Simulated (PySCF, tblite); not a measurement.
# C3H4NO2−: a rotation path, then NMR shifts and spin-spin couplings on frames, part 3 of 3

tblite 0.8.0 and PySCF 2.14.0. Atoms count from 0.

## (11) Nuclear shieldings: image 8, PBE0/pcSseg-1

The job: settings as JSON, then the geometry in Å.

```
{"job": {"kind": "nmr", "xc": "PBE0", "basis": "pcSseg-1", "pop": false}, "charge": -1, "multiplicity": 1}
N      1.510300    -0.111000     1.281200
C      0.948600     0.123900     0.161200
C     -0.160700    -0.656000    -0.346500
C     -1.501500     0.322000    -0.341000
O     -2.378400    -0.049500     0.425700
O     -1.437600     1.257000    -1.129300
H      2.216500     0.581000     1.538500
H      1.224000     0.979300    -0.478700
H     -0.370500    -1.530400     0.265300
H     -0.041900    -0.911700    -1.398800
```

With the program's defaults for keys left out, this is: GIAO PBE0/pcSseg-1 NMR shielding, non-relativistic, gas phase.

What it wrote:

```text
coarse grid: 8976 points
cycle   1  E = -321.2933662728  dE =  9.167e-01  |g| = 1.093e+00  |ddm| = 2.866e+00
cycle   2  E = -320.9313148386  dE =  3.621e-01  |g| = 1.779e+00  |ddm| = 2.627e+00
cycle   3  E = -321.5108706498  dE = -5.796e-01  |g| = 1.999e-01  |ddm| = 1.822e+00
cycle   4  E = -321.5188869845  dE = -8.016e-03  |g| = 8.894e-02  |ddm| = 2.285e-01
cycle   5  E = -321.5199798979  dE = -1.093e-03  |g| = 4.765e-02  |ddm| = 8.242e-02
cycle   6  E = -321.5204112261  dE = -4.313e-04  |g| = 5.884e-03  |ddm| = 3.819e-02
cycle   7  E = -321.5204174085  dE = -6.182e-06  |g| = 2.426e-03  |ddm| = 5.821e-03
final grid: 88520 points
cycle   8  E = -321.5745022565  dE = -7.689e-06  |g| = 1.193e-02  |ddm| = 1.902e-02
cycle   9  E = -321.5744605628  dE =  4.169e-05  |g| = 1.900e-02  |ddm| = 2.325e-02
cycle  10  E = -321.5745294950  dE = -6.893e-05  |g| = 1.186e-03  |ddm| = 1.433e-02
cycle  11  E = -321.5745297717  dE = -2.767e-07  |g| = 2.555e-04  |ddm| = 1.062e-03
cycle  12  E = -321.5745297814  dE = -9.731e-09  |g| = 1.628e-04  |ddm| = 3.438e-04
cycle  13  E = -321.5745297872  dE = -5.773e-09  |g| = 2.145e-05  |ddm| = 1.217e-04
cycle  14  E = -321.5745297873  dE = -8.890e-11  |g| = 9.772e-06  |ddm| = 2.565e-05
converged SCF energy = -321.5745297873

GIAO shielding tensors (ppm)
atom      isotropic    diamagn.    paramagn.     s11        s22        s33       span
  0 N      -45.269     319.889    -365.158   -324.313    -24.153    212.660    536.974
  1 C        3.644     251.950    -248.307    -99.539    -15.978    126.448    225.987
  2 C      122.915     250.852    -127.937     88.443    132.700    147.601     59.158
  3 C       25.707     244.219    -218.512    -70.653     40.894    106.879    177.532
  4 O      -15.099     404.109    -419.208   -172.051     -7.283    134.037    306.088
  5 O        1.236     407.409    -406.172   -174.668     -5.934    184.310    358.978
  6 H       23.063      31.698      -8.635     17.240     25.605     26.344      9.104
  7 H       23.227      31.476      -8.249     20.892     22.544     26.245      5.353
  8 H       29.087      32.399      -3.312     27.381     29.032     30.848      3.468
  9 H       28.614      31.547      -2.933     27.670     27.937     30.237      2.567
```

Wall time 21 s (1 thread, shared host).

Key values: δ C1 183.3, C3 161.2, C2 64.0, N0 313.0, H6 8.65, H7 8.49 ppm.

## (12) Indirect couplings: image 8, B3LYP/pcJ-1

Settings changed since step 11:

```diff
@@ -1,2 +1,2 @@
-{"job": {"kind": "nmr", "xc": "PBE0", "basis": "pcSseg-1", "pop": false}, "charge": -1, "multiplicity": 1}
+{"job": {"kind": "j", "xc": "B3LYP", "basis": "pcJ-1"}, "charge": -1, "multiplicity": 1}
 N      1.510300    -0.111000     1.281200
```

With the program's defaults for keys left out, this is: B3LYP/pcJ-1 indirect spin-spin coupling, non-relativistic, gas phase.

What it wrote:

```text
coarse grid: 8976 points
cycle   1  E = -321.6530181992  dE =  8.911e-01  |g| = 1.187e+00  |ddm| = 2.740e+00
cycle   2  E = -321.0651491522  dE =  5.879e-01  |g| = 2.123e+00  |ddm| = 3.205e+00
cycle   3  E = -321.8943133373  dE = -8.292e-01  |g| = 2.760e-01  |ddm| = 2.440e+00
cycle   4  E = -321.9087622952  dE = -1.445e-02  |g| = 1.421e-01  |ddm| = 3.483e-01
cycle   5  E = -321.9114393022  dE = -2.677e-03  |g| = 7.366e-02  |ddm| = 1.217e-01
cycle   6  E = -321.9124604712  dE = -1.021e-03  |g| = 9.601e-03  |ddm| = 5.826e-02
cycle   7  E = -321.9124778184  dE = -1.735e-05  |g| = 2.699e-03  |ddm| = 9.457e-03
cycle   8  E = -321.9124794339  dE = -1.616e-06  |g| = 9.666e-04  |ddm| = 3.699e-03
final grid: 88520 points
cycle   9  E = -321.9778342535  dE = -1.295e-04  |g| = 5.866e-03  |ddm| = 1.362e-02
cycle  10  E = -321.9778261421  dE =  8.111e-06  |g| = 8.330e-03  |ddm| = 1.003e-02
cycle  11  E = -321.9778398734  dE = -1.373e-05  |g| = 1.241e-03  |ddm| = 6.899e-03
cycle  12  E = -321.9778400584  dE = -1.850e-07  |g| = 6.070e-04  |ddm| = 1.242e-03
cycle  13  E = -321.9778401275  dE = -6.914e-08  |g| = 1.673e-04  |ddm| = 5.753e-04
cycle  14  E = -321.9778401328  dE = -5.306e-09  |g| = 3.016e-05  |ddm| = 1.374e-04
cycle  15  E = -321.9778401329  dE = -1.212e-10  |g| = 1.619e-05  |ddm| = 3.374e-05
converged SCF energy = -321.9778401329

Indirect spin-spin couplings (Hz)
  i      j    bonds     total        FC       PSO       DSO        SD
  0 N    1 C    1     -5.305   -11.919     8.118    -0.052    -1.452
  0 N    2 C    2     -9.718    -9.997     0.427     0.020    -0.168
  0 N    3 C    3     -1.333    -1.119    -0.012     0.004    -0.207
  0 N    4 O    4      0.632     0.248    -0.007    -0.008     0.399
  0 N    5 O    4      0.280     0.180    -0.083    -0.014     0.197
  0 N    6 H    1    -47.426   -44.890    -2.164    -0.223    -0.150
  0 N    7 H    2      3.214     2.038     1.004     0.272    -0.100
  0 N    8 H    3     -3.106    -3.445     0.317    -0.019     0.041
  0 N    9 H    3     -5.067    -5.349     0.069     0.197     0.015
  1 C    2 C    1     56.150    59.092    -3.181     0.239         -
  1 C    3 C    2     -2.581    -2.552    -0.134     0.106         -
  1 C    4 O    3     -0.369    -0.035    -0.358     0.024         -
  1 C    5 O    3      0.204     0.063     0.150    -0.009         -
  1 C    6 H    2     -7.593    -4.484    -2.428    -0.680         -
  1 C    7 H    1    150.646   150.117    -0.464     0.993         -
  1 C    8 H    2     -4.077    -3.477    -0.458    -0.142         -
  1 C    9 H    2     -5.229    -4.749    -0.374    -0.105         -
  2 C    3 C    1     25.158    25.416    -0.574     0.316         -
  2 C    4 O    2     -9.477   -10.495     1.010     0.009         -
  2 C    5 O    2     -7.392    -8.654     1.252     0.010         -
  2 C    6 H    3     15.076    15.275     0.429    -0.628         -
  2 C    7 H    2     11.581    12.016    -0.262    -0.173         -
  2 C    8 H    1    143.048   141.359     0.731     0.958         -
  2 C    9 H    1    134.741   132.503     1.287     0.951         -
  3 C    4 O    1     27.460    17.306    10.276    -0.121         -
  3 C    5 O    1     27.290    17.271    10.143    -0.124         -
  3 C    6 H    4     -0.918    -0.907     0.191    -0.202         -
  3 C    7 H    3      1.162     1.195    -0.206     0.174         -
  3 C    8 H    2     -3.773    -3.698    -0.257     0.182         -
  3 C    9 H    2     -7.396    -7.438    -0.248     0.291         -
  4 O    7 H    4     -0.252    -0.105    -0.334     0.188         -
  4 O    8 H    3     -0.233    -0.391     0.214    -0.056         -
  4 O    9 H    3      0.481     0.170     0.082     0.228         -
  5 O    6 H    5     -0.289    -0.320    -0.088     0.119         -
  5 O    7 H    4     -0.214    -0.214     0.127    -0.127         -
  5 O    8 H    3     -0.702    -1.032     0.029     0.302         -
  5 O    9 H    3     -0.170    -0.255     0.084     0.002         -
  6 H    7 H    3     17.602    18.338    -0.248    -0.488         -
  6 H    8 H    4     -0.580    -0.329     1.988    -2.239         -
  6 H    9 H    4     -1.409    -1.205     1.851    -2.055         -
  7 H    8 H    3     11.266    11.438     2.685    -2.857         -
  7 H    9 H    3      3.373     3.413     0.105    -0.145         -
  8 H    9 H    2     -5.981    -6.288     2.655    -2.347         -
```

Run time: 49 s. Hardware: 1 thread, shared host.

This run: J(C1,H7) 150.6 Hz, J(C2,H8) 138.9 Hz, J(C1,C2) 56.1 Hz (means over like pairs).

## (13) Side by side: NMR shifts

Shifts (ppm) of some atoms, chosen among heavy atoms and hydrogens apart, with basis size and wall time:

| frame | C1 | C2 | H9 | H8 | N0 | O5 | O4 | functions | time |
| --- | --- | --- | --- | --- | --- | --- | --- | --- | --- |
| image 0 | 183.3 | 64.0 | 3.10 | 2.63 | 312.9 | 351.1 | 334.9 | 122 | 34 s |
| image 2 | 179.0 | 65.9 | 2.83 | 2.98 | 318.8 | 344.3 | 354.0 | 122 | 20 s |
| image 4 | 180.3 | 58.0 | 2.69 | 2.98 | 321.9 | 350.4 | 347.3 | 122 | 22 s |
| image 6 | 184.7 | 55.1 | 2.97 | 2.51 | 315.8 | 341.4 | 355.1 | 122 | 22 s |
| image 8 | 183.3 | 64.0 | 3.10 | 2.63 | 313.0 | 334.8 | 351.2 | 122 | 21 s |

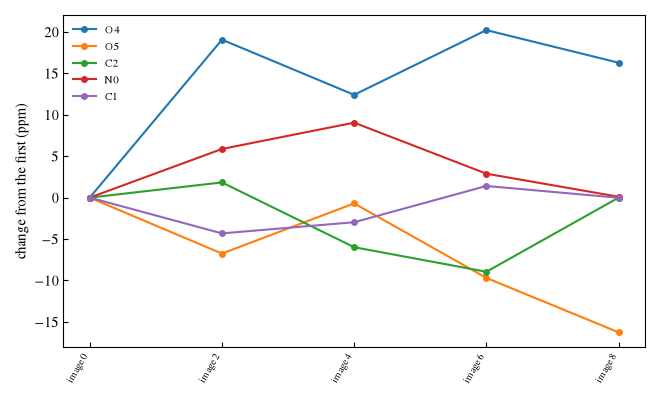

How five of the tabulated atoms move from run to run.

## (14) Run by run: spin-spin couplings

Couplings (Hz), each a mean over the pairs like the one named, with basis size and wall time:

| frame | C1–H7 | C2–H8 | C1–C2 | N0–H6 | C3–O4 | C2–C3 | H6–H7 | functions | time |
| --- | --- | --- | --- | --- | --- | --- | --- | --- | --- |
| image 0 | 150.6 | 138.9 | 56.1 | -47.4 | 27.4 | 25.2 | 17.6 | 202 | 50 s |
| image 2 | 146.7 | 138.3 | 55.1 | -47.1 | 27.3 | 25.5 | 17.0 | 202 | 49 s |
| image 4 | 146.8 | 137.3 | 56.1 | -47.2 | 27.0 | 25.9 | 17.4 | 202 | 48 s |
| image 6 | 149.9 | 137.8 | 57.3 | -47.3 | 27.1 | 25.7 | 18.1 | 202 | 50 s |
| image 8 | 150.6 | 138.9 | 56.1 | -47.4 | 27.4 | 25.2 | 17.6 | 202 | 49 s |

## (15) Outcome

This closing draws on all 3 parts.

| quantity | value |
| --- | --- |
| barrier | 0.091 eV (2.1 kcal/mol) at image 4 |
| end to end (GFN2-xTB) | 0.000 eV |
| ¹³C shifts against TMS (PBE0/pcSseg-1, image 0) | 183.3, 161.2, 64.0 ppm |
| ¹H shifts against TMS (PBE0/pcSseg-1, image 0) | 8.65, 8.49, 3.10, 2.63 ppm |
| ¹⁵N shifts against NH3 (PBE0/pcSseg-1, image 0) | 312.9 ppm |
| ¹⁷O shifts against H2O (PBE0/pcSseg-1, image 0) | 351.1, 334.9 ppm |
| largest coupling of the table (B3LYP/pcJ-1, image 0) | ¹J(C,H) C1–H7, 150.6 Hz |
| range of the shift of O4 | 334.9 to 355.1 ppm |
| range of J(C1,H7), mean over like pairs | 146.7 to 150.6 Hz |

In words: Along the band the dihedral turns by 182°, and the top (dihedral -26°) lies 2.1 kcal/mol above the start (GFN2-xTB, rough), so at room temperature this motion is fast. The top was not checked by a frequency run. Shifts at one fixed geometry are not the observed spectrum, which averages over the motion. In the first frame run (image 0): Shielding is most anisotropic at N0 (span 537 ppm, paramagnetic term -365 ppm). In the run at B3LYP/pcJ-1, the largest coupling of the table is C1–H7, 150.6 Hz, of which the Fermi-contact term gives 150.1 Hz. In ppm, O4 moves most: its shift spreads over 20.2 ppm, from 334.9 (image 0) to 355.1 (image 6). The coupling C1–H7, as a mean over pairs of its kind, runs from 146.7 Hz (image 2) to 150.6 Hz (image 8).
